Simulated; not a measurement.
# 1T-ZrSSe 6 layers: electron bands

1T-ZrSSe 6 layers, a = 3.688 Å in the plane. These bands were calculated with the PBE functional (a plane-wave cutoff of 420 eV and 12 × 12 × 1 k-points). Zero is the top of the valence band.

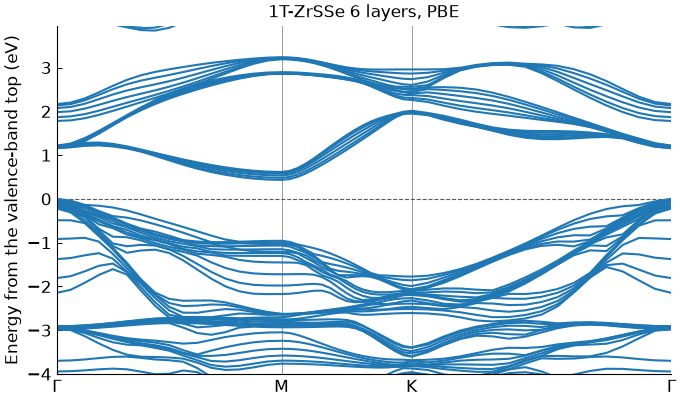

On the lines shown, the highest filled state is at Γ, the lowest empty one at M. That makes an indirect gap of 0.43 eV. Vertical transitions start at 1.16 eV, at Γ. PBE as a rule gives too small a gap, so the measured one is probably larger. Spin–orbit coupling isn't included.

| point | highest filled (eV) | lowest empty (eV) | difference (eV) |
| --- | --- | --- | --- |
| Γ | 0.00 | 1.16 | 1.16 |
| M | −0.96 | 0.43 | 1.39 |
| K | −1.78 | 1.95 | 3.73 |

The run (SCF, bands and DOS, PBE-D3(BJ), ZrSeS, 18 atoms, k-mesh 12×12×1, cutoff 420 eV) took 3.5 min on 4 threads of Arm Neoverse V1, shared host.
